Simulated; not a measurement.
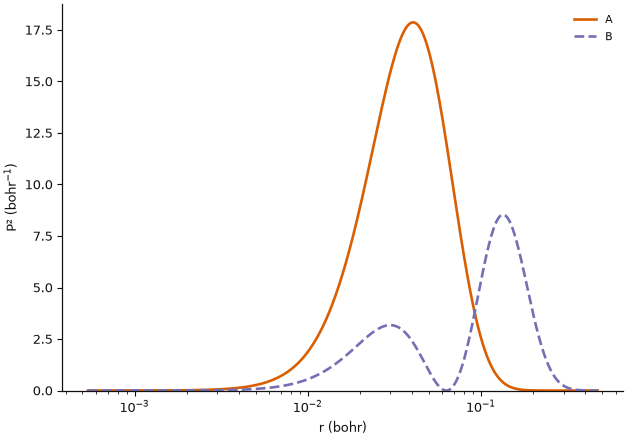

The neptunium ion Np⁶⁸⁺ in the configuration [Ne] 3s1 3p6 3d8 (high spin). Level of theory: scalar-relativistic Kohn-Sham, r2SCAN, spin-polarised, spherical densities, finite nucleus. Computed with the in-house radial solver.

```
Z 93
configuration [Ne] 3s1 3s0 3p6 3d8
relativity scalar-relativistic
functional r2scan,r2scan
spin polarised
nucleus finite rms 5.7436 fm
c 137.035999084
```

The plot shows the radial probability densities P² of 2p up and 3p up.

**Which curve belongs to which orbital?**

A is 2p up; B is 3p up. 2p up: outer maximum at 0.0406 bohr, ⟨r⟩ = 0.0524 bohr, 0 nodes, eigenvalue −23.34 keV; 3p up: outer maximum at 0.134 bohr, ⟨r⟩ = 0.144 bohr, 1 node, eigenvalue −9008 eV.

Cost: the run behind this needed 0.17 s of wall time on one thread (processor not recorded).
